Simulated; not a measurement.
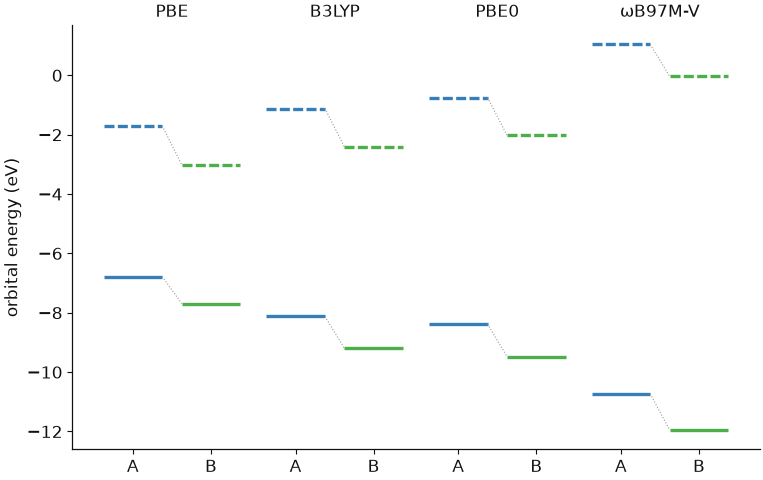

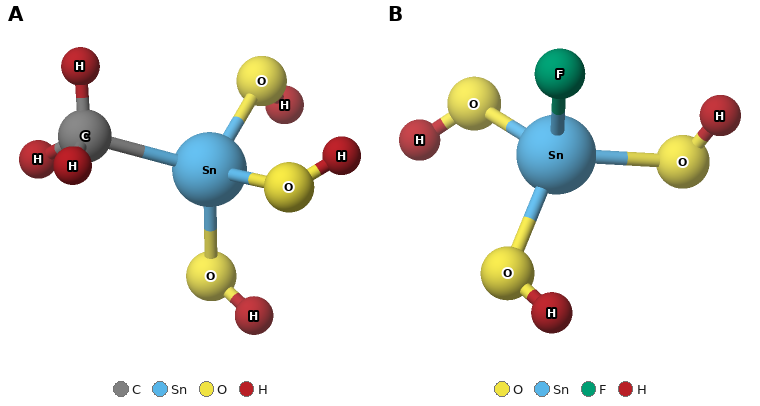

One change: A, CH₆O₃Sn (SMILES [CH3][Sn]([OH])([OH])[OH]), becomes B, SnH₃O₃F (SMILES [OH][Sn]([OH])([OH])[F]). CH₃ on Sn is replaced by F. HOMO (solid) and LUMO (dashed) computed in def2-TZVPP at PBE0-D4/def2-TZVP geometries, both minima by their frequencies, gas phase. Empty levels above zero depend strongly on the basis.

What does the change do to HOMO and LUMO?

Answer. PBE: the HOMO falls by 0.91 eV, the LUMO falls by 1.31 eV, and the separation goes from 5.07 to 4.68 eV. B3LYP: the HOMO falls by 1.08 eV, the LUMO falls by 1.29 eV, and the separation goes from 7.00 to 6.79 eV. PBE0: the HOMO falls by 1.10 eV, the LUMO falls by 1.28 eV, and the separation goes from 7.63 to 7.45 eV. ωB97M-V: the HOMO falls by 1.22 eV, the LUMO falls by 1.08 eV, and the separation goes from 11.77 to 11.92 eV.

Do the functionals agree on the effect?

Answer. They agree on the direction for both levels; the HOMO shift lies between −1.22 and −0.91 eV and the LUMO shift between −1.31 and −1.08 eV, while the separations themselves differ by up to 7.2 eV between functionals.

Caveats: core potentials past krypton; spin-orbit coupling is left out, and with Sn it can shift these values.
